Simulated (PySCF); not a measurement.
# C3H8O2Si: core binding energies at several levels of theory

How much do the core binding energies of C3H8O2Si (`[SiH3]OC1COC1`) depend on the level of theory, and what does each level cost?

The runs use PySCF 2.14.0, with density-fitted response routines of our own; the level of theory stands in each step. All values are computed, except where a source is named. Atoms count from 0, in the outputs and in this text.

## 1. Starting geometry

14 atoms, charge 0, multiplicity 1; geometry from: GFN2-xTB. The atoms were then displaced at random by about 0.01 Å, so the start is not that level's minimum.

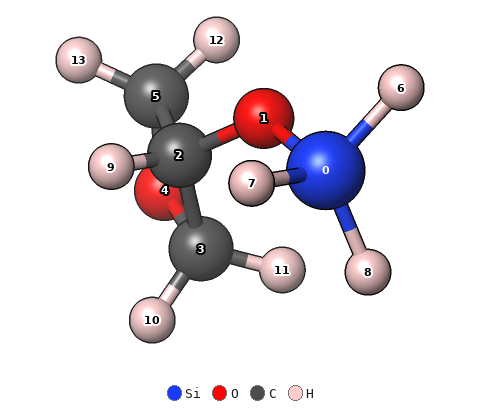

The starting geometry (silicon blue, oxygen red, carbon dark grey, hydrogen pink), atoms numbered.

## 2. Relaxing the molecule at PBE0-D3(BJ)/def2-SVP

What the job is given:

```
{"job": {"xc": "PBE0", "basis": "def2-SVP", "d3": "d3bj", "grid": 1, "shake": 0.01, "kind": "geom"}, "charge": 0, "multiplicity": 1}
Si     2.292410     0.010760     0.509340
O      0.833540     0.327770    -0.203110
C     -0.433910     0.448260     0.353160
C     -1.049650    -0.830560     0.873960
O     -2.206900    -0.631210     0.008650
C     -1.581170     0.482550    -0.641410
H      3.119390     0.061650    -0.680290
H      2.606300     1.084890     1.479550
H      2.269620    -1.247240     1.221600
H     -0.436110     1.269270     1.096690
H     -1.373860    -0.859140     1.940610
H     -0.525940    -1.738490     0.617890
H     -1.298670     0.233490    -1.667010
H     -2.222210     1.372910    -0.637360
```

Run with:

```
$ OMP_NUM_THREADS=1 python probes_run.py task.json out
```

One launch serves the whole session: the jobs run in the order shown.

Log:

```text
step   0  E = -558.32982553  max force = 0.042021
step   1  E = -558.33673894  max force = 0.004571
step   2  E = -558.33696405  max force = 0.001326
step   3  E = -558.33699100  max force = 0.000751
step   4  E = -558.33701519  max force = 0.000897
step   5  E = -558.33703468  max force = 0.001081
step   6  E = -558.33705870  max force = 0.001117
step   7  E = -558.33707018  max force = 0.000967
step   8  E = -558.33707365  max force = 0.000463
step   9  E = -558.33707294  max force = 0.000267
optimisation converged
```

Wall time 51 s (1 thread of Arm Neoverse V2, shared host); peak memory 0.5 GiB.

The steps of the relaxation:

```tsv
step	energy from step 0 (eV)	largest force component (eV/Å)
0	0.0000	2.1608
1	-0.1881	0.2351
2	-0.1942	0.0682
3	-0.1950	0.0386
4	-0.1956	0.0461
5	-0.1962	0.0556
6	-0.1968	0.0574
7	-0.1971	0.0497
8	-0.1972	0.0238
9	-0.1972	0.0137
```

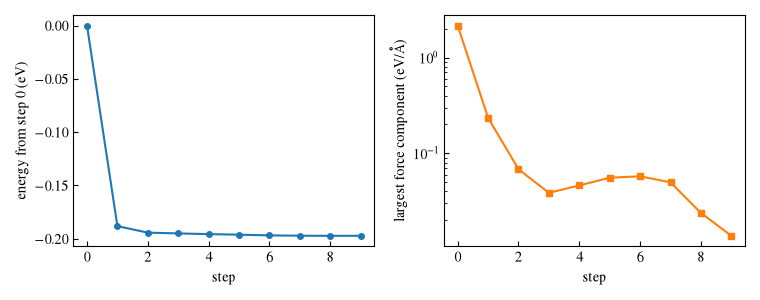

Energy and force, step by step.

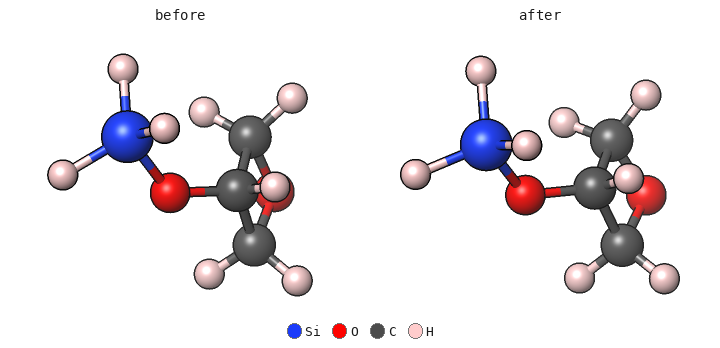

Before and after, at one scale.

Close pairs (by a distance rule), those that changed most:

```tsv
bond	before (Å)	after (Å)	change (Å)
Si0–H8	1.446	1.496	+0.050
Si0–H6	1.450	1.486	+0.036
C3–O4	1.459	1.423	-0.036
C3–H11	1.079	1.106	+0.027
C2–C3	1.512	1.537	+0.025
Si0–O1	1.654	1.670	+0.016
Si0–H7	1.481	1.497	+0.015
C5–H12	1.093	1.105	+0.013
```

The end geometry stands in the next job.

```tsv
at the end point	value
point group (found at 0.08 Å tolerance)	C1
rotational constants (GHz, main isotopes)	9.150, 1.478, 1.356
dipole moment (D)	1.89
```

## 3. Core holes by ΔSCF: SCAN, X2C

What the job is given:

```
{"job": {"kind": "xps"}, "charge": 0, "multiplicity": 1}
Si     2.304485     0.075474     0.411883
O      0.805352     0.166401    -0.318513
C     -0.388831     0.340337     0.374351
C     -1.153662    -0.915485     0.822610
O     -2.325525    -0.486365     0.138912
C     -1.620368     0.572602    -0.502393
H      3.306296     0.034411    -0.685002
H      2.522120     1.273092     1.282545
H      2.420110    -1.153210     1.257717
H     -0.282638     1.090532     1.180218
H     -1.320447    -1.056132     1.904326
H     -0.720974    -1.840279     0.396563
H     -1.403874     0.365289    -1.566395
H     -2.137174     1.542872    -0.414183
```

Method: delta-SCF UKS SCAN, pcX-2 on the ionised atom, pcseg-1 elsewhere, spin-free X2C.

Log:

```text
ground state, core basis on atom 0 (Si), 170 functions
  cycle   1  E = -559.55800682  |g| = 7.69e-01
  cycle   2  E = -559.24599599  |g| = 1.47e+00
  cycle   3  E = -559.66691427  |g| = 1.19e-01
  cycle   4  E = -559.66887682  |g| = 7.79e-02
  cycle   5  E = -559.67011790  |g| = 1.94e-02
  cycle   6  E = -559.67017470  |g| = 7.75e-03
  cycle   7  E = -559.67018783  |g| = 6.42e-04
  cycle   8  E = -559.67018979  |g| = 2.04e-04
  E(ground) = -559.67416088 Eh
hole in Si 1s of atom 0
  cycle   1  E = -490.71728500  |g| = 4.35e+00
  cycle   2  E = -488.94729775  |g| = 2.64e+00
  cycle   3  E = -481.25194805  |g| = 3.43e+00
  cycle   4  E = -491.54297308  |g| = 6.66e-01
  cycle   5  E = -491.68442832  |g| = 4.31e-01
  cycle   6  E = -491.75339971  |g| = 1.74e-01
  cycle   7  E = -491.76511174  |g| = 4.87e-02
  cycle   8  E = -491.76579978  |g| = 3.81e-02
  cycle   9  E = -491.76633256  |g| = 1.11e-02
  cycle  10  E = -491.76638582  |g| = 1.51e-03
  cycle  11  E = -491.76638692  |g| = 7.87e-04
  cycle  12  E = -491.76638659  |g| = 1.55e-04
  E(ion) = -491.77771839 Eh   <S^2> = 0.7524   hole on atom = 1.000   binding energy = 1847.556 eV
hole in Si 2p of atom 0
  cycle   1  E = -555.37791602  |g| = 1.23e+00
  cycle   2  E = -553.52454838  |g| = 1.78e+00
  cycle   3  E = -555.21721229  |g| = 1.03e+00
  cycle   4  E = -555.65050636  |g| = 2.44e-01
  cycle   5  E = -555.67742866  |g| = 2.04e-01
  cycle   6  E = -555.69185975  |g| = 6.40e-02
  cycle   7  E = -555.69331902  |g| = 2.33e-02
  cycle   8  E = -555.69351452  |g| = 7.40e-03
  cycle   9  E = -555.69354071  |g| = 9.39e-04
  cycle  10  E = -555.69354111  |g| = 4.06e-04
  E(ion) = -555.70757385 Eh   <S^2> = 0.7517   hole on atom = 1.003   binding energy = 107.936 eV
  2p3/2 = 107.691 eV   2p1/2 = 108.316 eV
ground state, core basis on atom 1 (O), 159 functions
  cycle   1  E = -559.60372069  |g| = 9.98e-02
  cycle   2  E = -559.60306411  |g| = 7.43e-02
  cycle   3  E = -559.60342599  |g| = 6.25e-02
  cycle   4  E = -559.60410541  |g| = 5.84e-03
  cycle   5  E = -559.60411251  |g| = 1.10e-03
  cycle   6  E = -559.60411494  |g| = 2.80e-04
  E(ground) = -559.64680163 Eh
hole in O 1s of atom 1
  cycle   1  E = -538.98933486  |g| = 2.23e+00
  cycle   2  E = -537.55304617  |g| = 2.63e+00
  cycle   3  E = -539.49303700  |g| = 8.71e-01
  cycle   4  E = -539.72562815  |g| = 5.02e-01
  cycle   5  E = -539.81192944  |g| = 1.50e-01
  cycle   6  E = -539.82000867  |g| = 4.88e-02
  cycle   7  E = -539.82105438  |g| = 6.34e-03
  cycle   8  E = -539.82107197  |g| = 1.69e-03
  cycle   9  E = -539.82107296  |g| = 7.20e-04
  cycle  10  E = -539.82107336  |g| = 3.15e-04
  E(ion) = -539.86384409 Eh   <S^2> = 0.7622   hole on atom = 1.000   binding energy = 538.322 eV
ground state, core basis on atom 2 (C), 159 functions
  cycle   1  E = -559.57379329  |g| = 9.91e-02
  cycle   2  E = -559.57049323  |g| = 1.55e-01
  cycle   3  E = -559.57490893  |g| = 2.05e-02
  cycle   4  E = -559.57498875  |g| = 4.74e-03
  cycle   5  E = -559.57499255  |g| = 1.82e-03
  cycle   6  E = -559.57499335  |g| = 2.66e-04
  E(ground) = -559.61986920 Eh
hole in C 1s of atom 2
  cycle   1  E = -548.25947762  |g| = 1.51e+00
  cycle   2  E = -546.61444551  |g| = 2.40e+00
  cycle   3  E = -548.73944001  |g| = 4.48e-01
  cycle   4  E = -548.77548790  |g| = 3.60e-01
  cycle   5  E = -548.82183505  |g| = 9.41e-02
  cycle   6  E = -548.82514711  |g| = 1.15e-02
  cycle   7  E = -548.82522263  |g| = 5.91e-03
  cycle   8  E = -548.82524749  |g| = 2.86e-03
  cycle   9  E = -548.82525431  |g| = 1.42e-03
  cycle  10  E = -548.82525617  |g| = 7.35e-04
  cycle  11  E = -548.82525647  |g| = 3.60e-04
  E(ion) = -548.86886619 Eh   <S^2> = 0.7743   hole on atom = 1.000   binding energy = 292.550 eV
ground state, core basis on atom 3 (C), 159 functions
  cycle   1  E = -559.57476440  |g| = 5.84e-02
  cycle   2  E = -559.57475122  |g| = 2.05e-02
  cycle   3  E = -559.57475247  |g| = 2.05e-02
  cycle   4  E = -559.57485427  |g| = 3.37e-03
  cycle   5  E = -559.57485210  |g| = 1.15e-03
  cycle   6  E = -559.57485384  |g| = 7.57e-05
  E(ground) = -559.61990837 Eh
hole in C 1s of atom 3
  cycle   1  E = -548.27996733  |g| = 1.51e+00
  cycle   2  E = -545.53482626  |g| = 2.61e+00
  cycle   3  E = -548.60829970  |g| = 7.14e-01
  cycle   4  E = -548.74285360  |g| = 5.11e-01
  cycle   5  E = -548.83819903  |g| = 1.03e-01
  cycle   6  E = -548.84182949  |g| = 3.28e-02
  cycle   7  E = -548.84228927  |g| = 1.23e-02
  cycle   8  E = -548.84236930  |g| = 6.36e-03
  cycle   9  E = -548.84239147  |g| = 3.86e-03
  cycle  10  E = -548.84240311  |g| = 1.78e-03
  cycle  11  E = -548.84240632  |g| = 4.58e-04
  E(ion) = -548.88586956 Eh   <S^2> = 0.7775   hole on atom = 1.000   binding energy = 292.088 eV
ground state, core basis on atom 4 (O), 159 functions
  cycle   1  E = -559.60193529  |g| = 9.38e-02
  cycle   2  E = -559.60171311  |g| = 4.39e-02
  cycle   3  E = -559.60150728  |g| = 5.65e-02
  cycle   4  E = -559.60205602  |g| = 4.15e-03
  cycle   5  E = -559.60206075  |g| = 7.70e-04
  cycle   6  E = -559.60206012  |g| = 2.61e-04
  E(ground) = -559.64555011 Eh
hole in O 1s of atom 4
  cycle   1  E = -539.00113536  |g| = 2.22e+00
  cycle   2  E = -537.49695159  |g| = 2.63e+00
  cycle   3  E = -539.57872501  |g| = 7.42e-01
  cycle   4  E = -539.71754629  |g| = 5.16e-01
  cycle   5  E = -539.81384312  |g| = 1.57e-01
  cycle   6  E = -539.82257326  |g| = 4.57e-02
  cycle   7  E = -539.82340400  |g| = 8.98e-03
  cycle   8  E = -539.82344063  |g| = 2.74e-03
  cycle   9  E = -539.82344463  |g| = 1.34e-03
  cycle  10  E = -539.82344473  |g| = 5.96e-04
  cycle  11  E = -539.82344542  |g| = 1.38e-04
  E(ion) = -539.86692029 Eh   <S^2> = 0.7634   hole on atom = 1.000   binding energy = 538.204 eV
```

Wall time 37 s (1 thread of Arm Neoverse V2, shared host); peak memory 0.66 GiB.

Binding energies by hole, beside the orbital energy of the ground state; the difference holds orbital relaxation and, for a density functional, its self-interaction error:

```tsv
hole	stands for	environment	ΔSCF (eV; 2p as the shell's mean)	−ε (eV)	⟨S²⟩
Si1s on Si0	Si0	silicon bonded to O, 3 H	1847.56	1794.1	0.752
Si2p on Si0	Si0	silicon bonded to O, 3 H	107.90	96.9	0.752
O1s on O1	O1	oxygen bonded to C, Si	538.32	516.9	0.762
C1s on C2	C2	sp3 CH bonded to O	292.55	275.6	0.774
C1s on C3	C3, C5	sp3 CH2 bonded to O	292.09	275.0	0.778
O1s on O4	O4	ether oxygen	538.20	516.6	0.763
```

Each hole run stands for the others of its class of like atoms.

With the spin-orbit splitting: Si0 2p3/2 107.69, 2p1/2 108.32 eV. The table gives each 2p level as the mean over the whole 2p shell (two parts 2p3/2, one part 2p1/2), which differs a little from the single hole in the log.

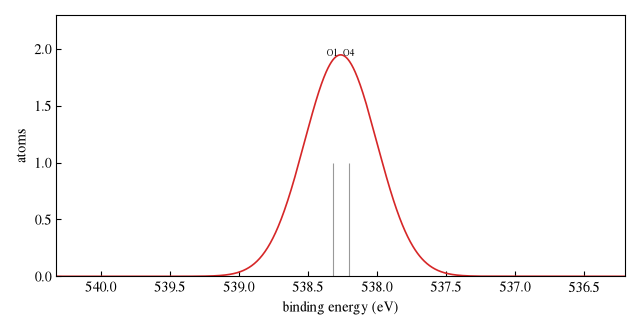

The O1s photoelectron lines, weighted by the number of atoms. Lines are broadened to a width of 0.60 eV (Gaussian).

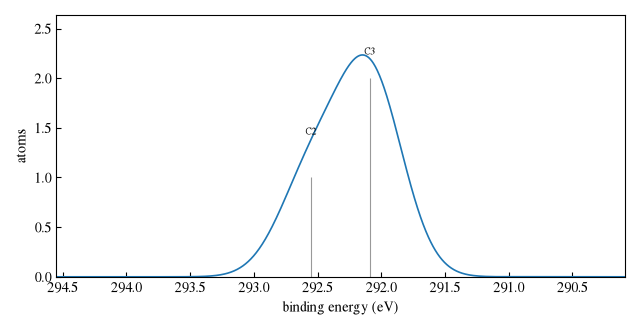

The C1s photoelectron lines, weighted by the number of atoms. Lines are broadened to a width of 0.60 eV (Gaussian).

## 4. Core holes by ΔSCF: B3LYP, X2C

Same as in step 3 but for these lines:

```diff
@@ -1,2 +1,2 @@
-{"job": {"kind": "xps"}, "charge": 0, "multiplicity": 1}
+{"job": {"kind": "xps", "xc": "B3LYP"}, "charge": 0, "multiplicity": 1}
 Si     2.304485     0.075474     0.411883
```

Level: delta-SCF UKS B3LYP, pcX-2 on the ionised atom, pcseg-1 elsewhere, spin-free X2C.

Log:

```text
ground state, core basis on atom 0 (Si), 170 functions
  cycle   1  E = -559.67210315  |g| = 8.06e-01
  cycle   2  E = -559.42722536  |g| = 1.39e+00
  cycle   3  E = -559.79123907  |g| = 8.13e-02
  cycle   4  E = -559.79203942  |g| = 5.55e-02
  cycle   5  E = -559.79264631  |g| = 1.26e-02
  cycle   6  E = -559.79267182  |g| = 4.61e-03
  cycle   7  E = -559.79267536  |g| = 3.74e-04
  E(ground) = -559.79284704 Eh
hole in Si 1s of atom 0
  cycle   1  E = -490.87780736  |g| = 4.39e+00
  cycle   2  E = -489.41494708  |g| = 2.51e+00
  cycle   3  E = -483.27586885  |g| = 3.46e+00
  cycle   4  E = -491.71367497  |g| = 6.90e-01
  cycle   5  E = -491.88201699  |g| = 3.65e-01
  cycle   6  E = -491.93474041  |g| = 1.43e-01
  cycle   7  E = -491.94258452  |g| = 5.39e-02
  cycle   8  E = -491.94370452  |g| = 2.45e-02
  cycle   9  E = -491.94391075  |g| = 7.44e-03
  cycle  10  E = -491.94393277  |g| = 7.79e-04
  cycle  11  E = -491.94393363  |g| = 4.59e-04
  E(ion) = -491.94405725 Eh   <S^2> = 0.7518   hole on atom = 1.000   binding energy = 1846.260 eV
hole in Si 2p of atom 0
  cycle   1  E = -555.50821105  |g| = 1.22e+00
  cycle   2  E = -553.85215818  |g| = 1.69e+00
  cycle   3  E = -555.41463993  |g| = 9.71e-01
  cycle   4  E = -555.78332640  |g| = 2.49e-01
  cycle   5  E = -555.81577085  |g| = 1.67e-01
  cycle   6  E = -555.82538064  |g| = 5.07e-02
  cycle   7  E = -555.82632713  |g| = 1.75e-02
  cycle   8  E = -555.82643260  |g| = 5.82e-03
  cycle   9  E = -555.82644763  |g| = 6.61e-04
  cycle  10  E = -555.82644729  |g| = 1.92e-04
  E(ion) = -555.82658783 Eh   <S^2> = 0.7521   hole on atom = 1.002   binding energy = 107.927 eV
  2p3/2 = 107.687 eV   2p1/2 = 108.307 eV
ground state, core basis on atom 1 (O), 159 functions
  cycle   1  E = -559.75167178  |g| = 6.95e-02
  cycle   2  E = -559.75148406  |g| = 4.59e-02
  cycle   3  E = -559.75164078  |g| = 3.69e-02
  cycle   4  E = -559.75187176  |g| = 3.42e-03
  cycle   5  E = -559.75187519  |g| = 5.25e-04
  cycle   6  E = -559.75187551  |g| = 1.02e-04
  E(ground) = -559.75168710 Eh
hole in O 1s of atom 1
  cycle   1  E = -539.15261731  |g| = 2.24e+00
  cycle   2  E = -538.62160360  |g| = 2.28e+00
  cycle   3  E = -539.91983826  |g| = 4.05e-01
  cycle   4  E = -539.95159604  |g| = 2.56e-01
  cycle   5  E = -539.97719318  |g| = 5.59e-02
  cycle   6  E = -539.97813546  |g| = 1.89e-02
  cycle   7  E = -539.97829024  |g| = 2.20e-03
  cycle   8  E = -539.97829354  |g| = 6.23e-04
  cycle   9  E = -539.97829314  |g| = 2.59e-04
  E(ion) = -539.97807538 Eh   <S^2> = 0.7570   hole on atom = 1.000   binding energy = 538.067 eV
ground state, core basis on atom 2 (C), 159 functions
  cycle   1  E = -559.72289835  |g| = 7.30e-02
  cycle   2  E = -559.72170739  |g| = 1.02e-01
  cycle   3  E = -559.72352031  |g| = 1.38e-02
  cycle   4  E = -559.72354620  |g| = 6.08e-03
  cycle   5  E = -559.72355580  |g| = 5.69e-04
  cycle   6  E = -559.72355525  |g| = 2.27e-04
  E(ground) = -559.72316565 Eh
hole in C 1s of atom 2
  cycle   1  E = -548.41273153  |g| = 1.52e+00
  cycle   2  E = -547.42684229  |g| = 2.09e+00
  cycle   3  E = -548.93051326  |g| = 3.18e-01
  cycle   4  E = -548.96414488  |g| = 1.44e-01
  cycle   5  E = -548.97057403  |g| = 5.85e-02
  cycle   6  E = -548.97184845  |g| = 7.31e-03
  cycle   7  E = -548.97187636  |g| = 2.80e-03
  cycle   8  E = -548.97188085  |g| = 1.29e-03
  cycle   9  E = -548.97188223  |g| = 8.13e-04
  cycle  10  E = -548.97188298  |g| = 2.39e-04
  E(ion) = -548.97144046 Eh   <S^2> = 0.7617   hole on atom = 1.000   binding energy = 292.569 eV
ground state, core basis on atom 3 (C), 159 functions
  cycle   1  E = -559.72348566  |g| = 4.57e-02
  cycle   2  E = -559.72343305  |g| = 2.77e-02
  cycle   3  E = -559.72353552  |g| = 1.68e-02
  cycle   4  E = -559.72359093  |g| = 3.71e-03
  cycle   5  E = -559.72359284  |g| = 3.93e-04
  E(ground) = -559.72323375 Eh
hole in C 1s of atom 3
  cycle   1  E = -548.43169024  |g| = 1.51e+00
  cycle   2  E = -547.54068856  |g| = 2.02e+00
  cycle   3  E = -548.92762042  |g| = 3.94e-01
  cycle   4  E = -548.96015936  |g| = 2.72e-01
  cycle   5  E = -548.98655188  |g| = 4.34e-02
  cycle   6  E = -548.98724287  |g| = 1.31e-02
  cycle   7  E = -548.98731154  |g| = 4.58e-03
  cycle   8  E = -548.98732336  |g| = 1.84e-03
  cycle   9  E = -548.98732651  |g| = 9.40e-04
  cycle  10  E = -548.98732669  |g| = 2.09e-04
  E(ion) = -548.98693758 Eh   <S^2> = 0.7628   hole on atom = 1.000   binding energy = 292.149 eV
ground state, core basis on atom 4 (O), 159 functions
  cycle   1  E = -559.75026781  |g| = 6.76e-02
  cycle   2  E = -559.75010004  |g| = 4.09e-02
  cycle   3  E = -559.75018075  |g| = 3.51e-02
  cycle   4  E = -559.75038460  |g| = 2.65e-03
  cycle   5  E = -559.75038606  |g| = 4.93e-04
  E(ground) = -559.75026019 Eh
hole in O 1s of atom 4
  cycle   1  E = -539.16296376  |g| = 2.24e+00
  cycle   2  E = -538.67608127  |g| = 2.27e+00
  cycle   3  E = -539.93581965  |g| = 3.79e-01
  cycle   4  E = -539.96678637  |g| = 1.82e-01
  cycle   5  E = -539.97853885  |g| = 5.75e-02
  cycle   6  E = -539.97964923  |g| = 1.12e-02
  cycle   7  E = -539.97970390  |g| = 2.72e-03
  cycle   8  E = -539.97970946  |g| = 5.88e-04
  cycle   9  E = -539.97970970  |g| = 2.83e-04
  E(ion) = -539.97965502 Eh   <S^2> = 0.7579   hole on atom = 1.000   binding energy = 537.986 eV
```

Run time: 44 s. Hardware: 1 thread of Arm Neoverse V2, shared host; peak memory 0.65 GiB.

Binding energies by hole, beside the orbital energy of the ground state; the difference holds orbital relaxation and, for a density functional, its self-interaction error:

```tsv
hole	stands for	environment	ΔSCF (eV; 2p as the shell's mean)	−ε (eV)	⟨S²⟩
Si1s on Si0	Si0	silicon bonded to O, 3 H	1846.26	1803.6	0.752
Si2p on Si0	Si0	silicon bonded to O, 3 H	107.89	99.5	0.752
O1s on O1	O1	oxygen bonded to C, Si	538.07	521.1	0.757
C1s on C2	C2	sp3 CH bonded to O	292.57	278.9	0.762
C1s on C3	C3, C5	sp3 CH2 bonded to O	292.15	278.4	0.763
O1s on O4	O4	ether oxygen	537.99	520.8	0.758
```

Each hole run stands for the others of its class of like atoms.

With the spin-orbit splitting: Si0 2p3/2 107.69, 2p1/2 108.31 eV. The table gives each 2p level as the mean over the whole 2p shell (two parts 2p3/2, one part 2p1/2), which differs a little from the single hole in the log.

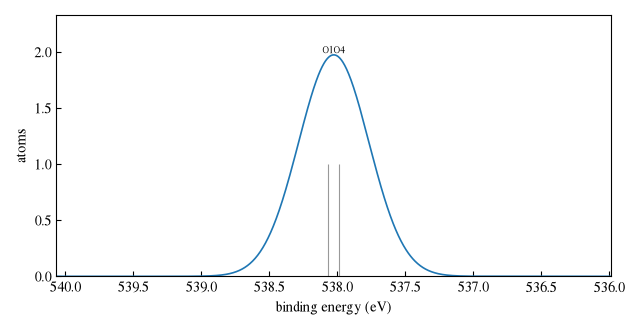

The O1s photoelectron lines, weighted by the number of atoms. Lines are broadened to a width of 0.60 eV (Gaussian).

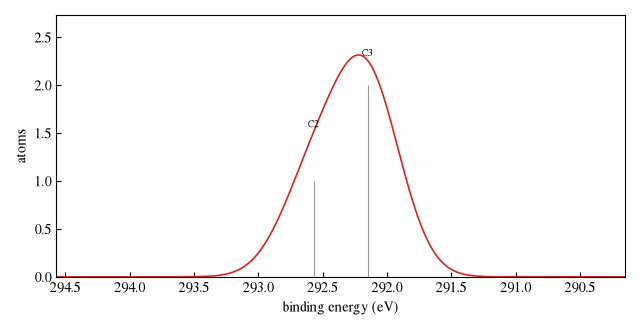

The C1s photoelectron lines, weighted by the number of atoms. Lines are broadened to a width of 0.60 eV (Gaussian).

(Part 1 of 4 ends here.)
